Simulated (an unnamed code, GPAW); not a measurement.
# A 5-layer slab of Na(110): converging a work function, part 2 of 3

How do cutoff, mesh, smearing and the dipole layer change the work function of a 5-layer slab of Na(110)?

GPAW 26.7.0 and the unnamed code; unnamed-code plane waves; slab in vacuum with a dipole correction, relaxation (the session's first sound run).

So far, upper work function (eV): step 2 (relaxing the atoms) 2.82.

### 3. Plane waves, PBE

The work function is the vacuum plateau of the electrostatic potential less the Fermi level; a dipole layer lets the two faces have plateaus of their own.

This step: GPAW, PAW setups; slab in vacuum (GPAW 26.7.0).

File run.py:

```python
import json
import numpy as np
from ase import Atoms
from gpaw import GPAW, PW

slab = Atoms(
    ['Na', 'Na', 'Na', 'Na', 'Na'],
    positions=[
        [0.00000, 0.00000, 8.00000],
        [2.99106, 0.00000, 10.99106],
        [0.00000, 0.00000, 13.93359],
        [2.99106, 0.00000, 16.88782],
        [0.00000, 0.00000, 19.76265]],
    cell=[[2.99106, -2.115, 0.0], [2.99106, 2.115, 0.0], [0.0, 0.0, 27.96425]],
    pbc=[True, True, False])

slab.calc = GPAW(mode=PW(400), xc='PBE', kpts={'size': (9, 9, 1), 'gamma': True},
                 occupations={'name': 'fermi-dirac', 'width': 0.1}, nbands='160%',
                 convergence={'density': 1e-05}, maxiter=200,
                 poissonsolver={'dipolelayer': 'xy'},
                 symmetry={'tolerance': 1e-3}, txt='slab.txt')
result = {}
energy = slab.get_potential_energy()
fermi = slab.calc.get_fermi_level()
v = slab.calc.get_electrostatic_potential().mean((0, 1)) - fermi
n = slab.calc.get_pseudo_density().mean((0, 1))
L = slab.cell[2, 2]
z = np.arange(len(v)) * L / len(v)
low, high = slab.positions[:, 2].min(), slab.positions[:, 2].max()
below, above = np.interp([low - 5.8, high + 5.8], z, v)
slopes = [np.interp(x, z, np.gradient(v, z)) for x in (low - 5.8, high + 5.8)]
eps = np.array([[slab.calc.get_eigenvalues(k, s) for k in range(len(slab.calc.get_ibz_k_points()))]
                for s in range(slab.calc.get_number_of_spins())]) - fermi
top, bottom = eps[eps < 0].max(), eps[eps > 0].min()
dipole = slab.get_dipole_moment()[2]
print(f'energy {energy:.4f} eV, Fermi level {fermi:.4f} eV, dipole {dipole:.5f} e A')
print(f'potential 5.8 A off the faces, from the Fermi level: lower {below:.4f} eV, upper {above:.4f} eV')
print(f'slope of the potential there: lower {slopes[0]:.5f}, upper {slopes[1]:.5f} eV/A')
print(f'nearest levels on the mesh: {top:.4f} and {bottom:.4f} eV')
print('magnetic moment', round(slab.get_magnetic_moment(), 3))
result.update(energy=energy, fermi=fermi, dipole=dipole, below=below, above=above, slopes=slopes, edges=[top, bottom],
              z=z.tolist(), v=v.tolist(), n=n.tolist(), positions=slab.positions.tolist(),
              forces=slab.get_forces(apply_constraint=False).tolist(), moments=slab.get_magnetic_moments().tolist())
json.dump(result, open('result.json', 'w'))
```

The run is started by

```bash
OMP_NUM_THREADS=1 OPENBLAS_NUM_THREADS=1 python run.py
```

What it wrote:

```text
energy -6.2894 eV, Fermi level -1.1290 eV, dipole 0.00098 e A
potential 5.8 A off the faces, from the Fermi level: lower 2.8350 eV, upper 2.8190 eV
slope of the potential there: lower -0.00074, upper 0.00076 eV/A
nearest levels on the mesh: -0.0237 and 0.0044 eV
magnetic moment 0.0
```

This step gave:

```yaml
dipole_along_the_normal: 9.77e-4 e·Å
levels_nearest_the_fermi_level_on_the_mesh: -0.02368, 0.004362 eV from the Fermi level
upper_work_function: 2.819 eV
```

The electrostatic potential energy of an electron (without an applied field's), less the Fermi level, planar mean oscillates, so the rows of the table below give means over windows of 2.9 Å about each position, cut where the curve ends. Its maxima inside the range that stand out by 2 % of the span (Å: eV): 9.5: 1.86, 12.4: 1.77, 15.4: 1.78, 18.3: 1.70. Its minima: 8.0: -3.50, 11.0: -3.38, 14.0: -3.39, 16.9: -3.38, 19.8: -3.49.

The electrostatic potential energy of an electron (without an applied field's), less the Fermi level, planar mean by z; means over each step:

```csv
z (Å),"electrostatic potential energy of an electron (without an applied field's), less the Fermi level, planar mean (eV)"
1.45,2.83
4.35,2.78
7.25,-0.153
10.15,-0.215
13.05,-0.289
15.95,-0.258
18.85,-0.381
21.75,1.94
24.65,2.81
27.55,2.82
```

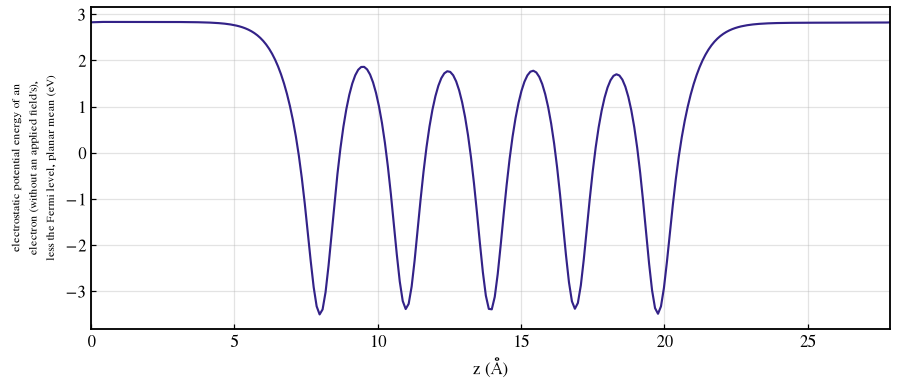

Electrostatic potential energy of an electron (without an applied field's), less the Fermi level, planar mean, plotted against z.

The pseudo valence density, planar mean oscillates, so the rows of the table below give means over windows of 2.9 Å about each position, cut where the curve ends. Its maxima inside the range that stand out by 2 % of the span (Å: e/Å³): 8.1: 0.661, 11.0: 0.685, 13.9: 0.673, 17.0: 0.645, 19.7: 0.657. Its minima: 9.5: 0.0295, 12.4: 0.0304, 15.3: 0.0301, 18.2: 0.0315.

Table of pseudo valence density, planar mean by z; means over each step:

```csv
z (Å),"pseudo valence density, planar mean (e/Å³)"
1.45,5.2e-6
4.35,9.5e-4
7.25,0.179
10.15,0.188
13.05,0.189
15.95,0.188
18.85,0.193
21.75,0.0156
24.65,1.1e-4
27.55,9.4e-7
```

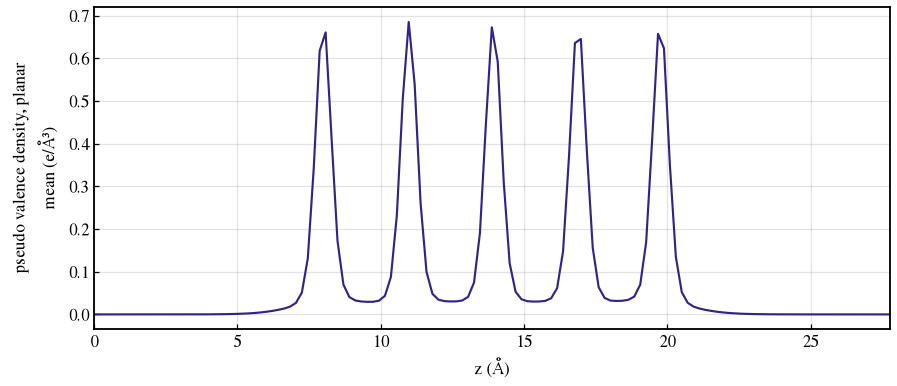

Pseudo valence density, planar mean, plotted against z.

The potential is flat to 7.6e-4 eV/Å where it is read, so the vacuum is wide enough. The geometry is the other program's minimum; here the largest force on a free atom is 0.0053 eV/Å.

### 4. Cutoff 200

The cutoff limits how sharply the smooth valence waves can vary, which tells mostly near the atoms.

run.py: that of step 3 with these lines changed.

```diff
@@ -16,3 +16,3 @@
 
-slab.calc = GPAW(mode=PW(400), xc='PBE', kpts={'size': (9, 9, 1), 'gamma': True},
+slab.calc = GPAW(mode=PW(200), xc='PBE', kpts={'size': (9, 9, 1), 'gamma': True},
                  occupations={'name': 'fermi-dirac', 'width': 0.1}, nbands='160%',
```

What it wrote:

```text
energy -5.6225 eV, Fermi level -1.1286 eV, dipole 0.00094 e A
potential 5.8 A off the faces, from the Fermi level: lower 2.8361 eV, upper 2.8199 eV
slope of the potential there: lower -0.00083, upper 0.00079 eV/A
nearest levels on the mesh: -0.0240 and 0.0043 eV
magnetic moment 0.0
```

The run finished. A setting was moved off its sound value on purpose, so it serves as a test and not as the result.

The fault put into the input: a cutoff under that of the base run: the energy of the cell lies 0.67 eV from the base value (ecut = 200).

Side by side:

```csv
quantity,this run,sound run,difference
upper work function (eV),2.8199,2.8190,8.9e-4
lower work function (eV),2.8361,2.8350,0.00106
```

### 5. Cutoff 300

The cutoff limits how sharply the smooth valence waves can vary, which tells mostly near the atoms.

run.py: that of step 4 with these lines changed.

```diff
@@ -16,3 +16,3 @@
 
-slab.calc = GPAW(mode=PW(200), xc='PBE', kpts={'size': (9, 9, 1), 'gamma': True},
+slab.calc = GPAW(mode=PW(300), xc='PBE', kpts={'size': (9, 9, 1), 'gamma': True},
                  occupations={'name': 'fermi-dirac', 'width': 0.1}, nbands='160%',
```

What it wrote:

```text
energy -6.1997 eV, Fermi level -1.1296 eV, dipole 0.00104 e A
potential 5.8 A off the faces, from the Fermi level: lower 2.8366 eV, upper 2.8208 eV
slope of the potential there: lower -0.00068, upper 0.00086 eV/A
nearest levels on the mesh: -0.0239 and 0.0043 eV
magnetic moment 0.0
```

The run finished. A setting was moved off its sound value on purpose, so it serves as a test and not as the result.

The fault put into the input: a cutoff under that of the base run: the energy of the cell lies 0.090 eV from the base value (ecut = 300).

The two runs compared:

```csv
quantity,this run,sound run,difference
upper work function (eV),2.8208,2.8190,0.00178
lower work function (eV),2.8366,2.8350,0.00160
```

### 6. Cutoff 700: ecut = 700

The cutoff limits how sharply the smooth valence waves can vary, which tells mostly near the atoms.

run.py: that of step 5 with these lines changed.

```diff
@@ -16,3 +16,3 @@
 
-slab.calc = GPAW(mode=PW(300), xc='PBE', kpts={'size': (9, 9, 1), 'gamma': True},
+slab.calc = GPAW(mode=PW(700), xc='PBE', kpts={'size': (9, 9, 1), 'gamma': True},
                  occupations={'name': 'fermi-dirac', 'width': 0.1}, nbands='160%',
```

What it wrote:

```text
energy -6.2954 eV, Fermi level -1.1292 eV, dipole 0.00098 e A
potential 5.8 A off the faces, from the Fermi level: lower 2.8348 eV, upper 2.8188 eV
slope of the potential there: lower -0.00074, upper 0.00076 eV/A
nearest levels on the mesh: -0.0236 and 0.0044 eV
magnetic moment 0.0
```

Numbers from this step:

- dipole along the normal: 9.79e-4 e·Å
- levels nearest the Fermi level on the mesh: -0.02363, 0.004374 eV from the Fermi level

The electrostatic potential energy of an electron (without an applied field's), less the Fermi level, planar mean oscillates, so the rows of the table below give means over windows of 2.96 Å about each position, cut where the curve ends. Its maxima inside the range that stand out by 2 % of the span (Å: eV): 9.5: 1.87, 12.5: 1.77, 15.4: 1.78, 18.4: 1.70. Its minima: 8.0: -3.50, 11.0: -3.37, 13.9: -3.41, 16.9: -3.36, 19.7: -3.46.

Electrostatic potential energy of an electron (without an applied field's), less the Fermi level, planar mean against z; means over each step:

```csv
z (Å),"electrostatic potential energy of an electron (without an applied field's), less the Fermi level, planar mean (eV)"
1.48,2.83
4.44,2.77
7.40,-0.221
10.36,-0.225
13.32,-0.288
16.28,-0.268
19.24,-0.382
22.20,2.37
25.16,2.82
```

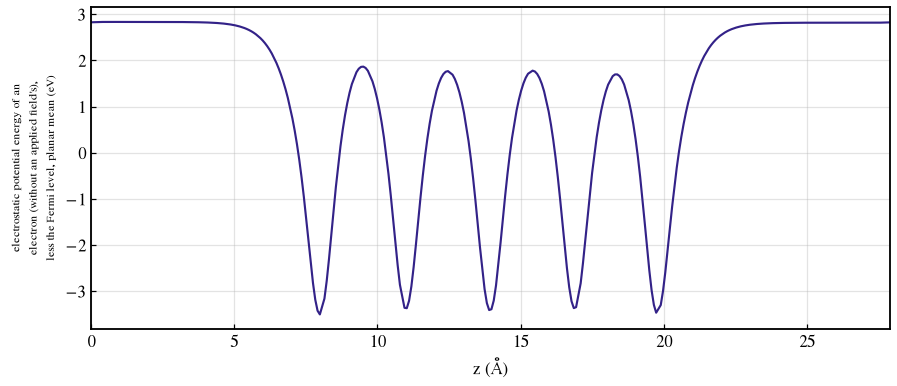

Electrostatic potential energy of an electron (without an applied field's), less the Fermi level, planar mean, plotted against z.

The pseudo valence density, planar mean oscillates, so the rows of the table below give means over windows of 2.96 Å about each position, cut where the curve ends. Its maxima inside the range that stand out by 2 % of the span (Å: e/Å³): 8.0: 0.687, 11.0: 0.681, 13.9: 0.682, 16.9: 0.675, 19.8: 0.676. Its minima: 9.6: 0.0294, 12.5: 0.0304, 15.3: 0.0301, 18.2: 0.0315.

Pseudo valence density, planar mean against z; means over each step:

```csv
z (Å),"pseudo valence density, planar mean (e/Å³)"
1.48,5.7e-6
4.44,0.00114
7.40,0.179
10.36,0.187
13.32,0.187
16.28,0.187
19.24,0.188
22.20,0.00597
25.16,4.5e-5
```

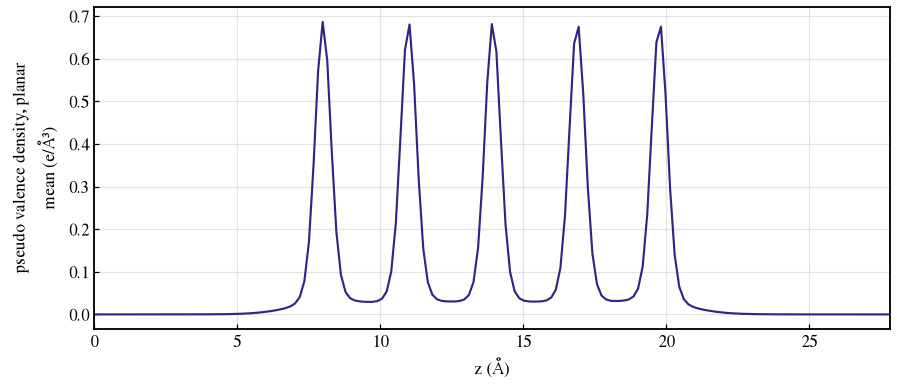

Pseudo valence density, planar mean, plotted against z.

The upper face's work function is 2.819 eV, against 2.819 eV in the first plane-wave PBE run at this geometry.

### 7. K mesh 3×3

The mesh in the plane samples the bands: a metal's Fermi level needs it dense, and band edges must lie on it.

run.py: that of step 6 with these lines changed.

```diff
@@ -16,3 +16,3 @@
 
-slab.calc = GPAW(mode=PW(700), xc='PBE', kpts={'size': (9, 9, 1), 'gamma': True},
+slab.calc = GPAW(mode=PW(400), xc='PBE', kpts={'size': (3, 3, 1), 'gamma': True},
                  occupations={'name': 'fermi-dirac', 'width': 0.1}, nbands='160%',
```

What it wrote:

```text
energy -6.5810 eV, Fermi level -1.2082 eV, dipole 0.00136 e A
potential 5.8 A off the faces, from the Fermi level: lower 2.8776 eV, upper 2.8561 eV
slope of the potential there: lower -0.00090, upper 0.00095 eV/A
nearest levels on the mesh: -0.0735 and 0.2432 eV
magnetic moment 0.0
```

The run finished with changed settings (kpts = [3, 3]); it serves as a test.

The two runs compared:

```csv
quantity,this run,sound run,difference
upper work function (eV),2.8561,2.8190,0.0371
lower work function (eV),2.8776,2.8350,0.0426
```

One result that differs is the lower work function, 2.88 eV against 2.84 eV.

### 8. K mesh 5×5

The mesh in the plane samples the bands: a metal's Fermi level needs it dense, and band edges must lie on it.

run.py: that of step 7 with these lines changed.

```diff
@@ -16,3 +16,3 @@
 
-slab.calc = GPAW(mode=PW(400), xc='PBE', kpts={'size': (3, 3, 1), 'gamma': True},
+slab.calc = GPAW(mode=PW(400), xc='PBE', kpts={'size': (5, 5, 1), 'gamma': True},
                  occupations={'name': 'fermi-dirac', 'width': 0.1}, nbands='160%',
```

What it wrote:

```text
energy -6.3212 eV, Fermi level -1.1327 eV, dipole 0.00125 e A
potential 5.8 A off the faces, from the Fermi level: lower 2.8107 eV, upper 2.7907 eV
slope of the potential there: lower -0.00066, upper 0.00069 eV/A
nearest levels on the mesh: -0.0576 and 0.0631 eV
magnetic moment 0.0
```

The run finished with changed settings (kpts = [5, 5]); it serves as a test.

Side by side:

```csv
quantity,this run,sound run,difference
upper work function (eV),2.7907,2.8190,-0.0283
lower work function (eV),2.8107,2.8350,-0.0244
```

### 9. K mesh 14×14: kpts = [14, 14]

The mesh in the plane samples the bands: a metal's Fermi level needs it dense, and band edges must lie on it.

run.py: that of step 8 with these lines changed.

```diff
@@ -16,3 +16,3 @@
 
-slab.calc = GPAW(mode=PW(400), xc='PBE', kpts={'size': (5, 5, 1), 'gamma': True},
+slab.calc = GPAW(mode=PW(400), xc='PBE', kpts={'size': (14, 14, 1), 'gamma': True},
                  occupations={'name': 'fermi-dirac', 'width': 0.1}, nbands='160%',
```

What it wrote:

```text
energy -6.2762 eV, Fermi level -1.1363 eV, dipole 0.00100 e A
potential 5.8 A off the faces, from the Fermi level: lower 2.8407 eV, upper 2.8243 eV
slope of the potential there: lower -0.00073, upper 0.00075 eV/A
nearest levels on the mesh: -0.0007 and 0.0015 eV
magnetic moment 0.0
```

Numbers from this step:

* dipole along the normal: 0.001002 e·Å
* levels nearest the Fermi level on the mesh: -6.79e-4, 0.001461 eV from the Fermi level
* upper work function: 2.824 eV
* lower work function: 2.841 eV

The upper face's work function is 2.824 eV, against 2.819 eV in the first plane-wave PBE run at this geometry.

### 10. Scheme Fermi-Dirac, smearing 0.3

Smearing changes the occupations near the Fermi level, and with them the level itself. Smearing helps the SCF of a metal converge, but it blurs occupations at band edges near the Fermi level.

run.py: that of step 9 with these lines changed.

```diff
@@ -16,4 +16,4 @@
 
-slab.calc = GPAW(mode=PW(400), xc='PBE', kpts={'size': (14, 14, 1), 'gamma': True},
-                 occupations={'name': 'fermi-dirac', 'width': 0.1}, nbands='160%',
+slab.calc = GPAW(mode=PW(400), xc='PBE', kpts={'size': (9, 9, 1), 'gamma': True},
+                 occupations={'name': 'fermi-dirac', 'width': 0.3}, nbands='160%',
                  convergence={'density': 1e-05}, maxiter=200,
```

What it wrote:

```text
energy -6.2858 eV, Fermi level -1.2122 eV, dipole 0.00082 e A
potential 5.8 A off the faces, from the Fermi level: lower 2.9734 eV, upper 2.9595 eV
slope of the potential there: lower -0.00108, upper 0.00112 eV/A
nearest levels on the mesh: -0.0529 and 0.0293 eV
magnetic moment 0.0
```

Numbers from this step:

| Quantity | Value |
| --- | --- |
| dipole along the normal | 8.24e-4 e·Å |
| levels nearest the Fermi level on the mesh | -0.05289, 0.02934 eV from the Fermi level |
| upper work function | 2.960 eV |
| lower work function | 2.973 eV |

The electrostatic potential energy of an electron (without an applied field's), less the Fermi level, planar mean oscillates, so the rows of the table below give means over windows of 2.9 Å about each position, cut where the curve ends. Its maxima inside the range that stand out by 2 % of the span (Å: eV): 9.5: 1.88, 12.4: 1.80, 15.4: 1.82, 18.3: 1.72. Its minima: 8.0: -3.47, 11.0: -3.36, 14.0: -3.32, 16.9: -3.34, 19.8: -3.46.

Electrostatic potential energy of an electron (without an applied field's), less the Fermi level, planar mean against z; means over each step:

```csv
z (Å),"electrostatic potential energy of an electron (without an applied field's), less the Fermi level, planar mean (eV)"
1.45,2.97
4.35,2.91
7.25,-0.0946
10.15,-0.190
13.05,-0.237
15.95,-0.217
18.85,-0.356
21.75,2.04
24.65,2.95
27.55,2.96
```

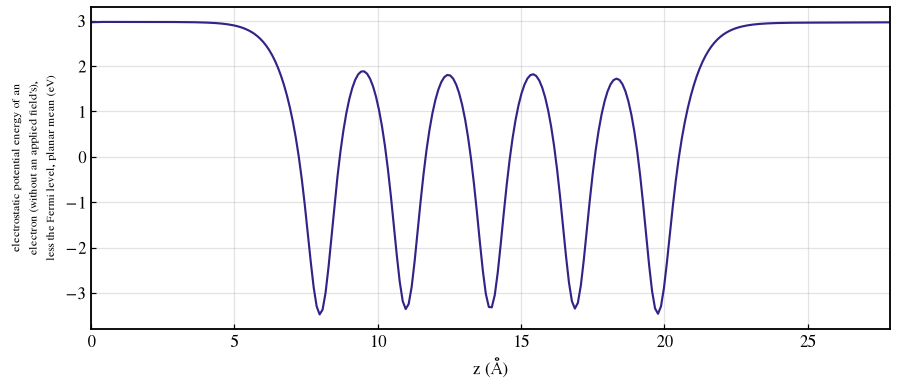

Electrostatic potential energy of an electron (without an applied field's), less the Fermi level, planar mean against z.

The upper face's work function is 2.960 eV, against 2.819 eV in the first plane-wave PBE run at this geometry.

[end of part 2 of 3]

[Logs are printed without paths, hosts, clocks, repeated set-up lines and the standing remarks that a program may print on its own settings, such as how far it seeks lower states.]

[Hosts, paths, dates, database ids (printed as entryN), source tags and the programs' standing remarks are cut or masked in the printed files.]
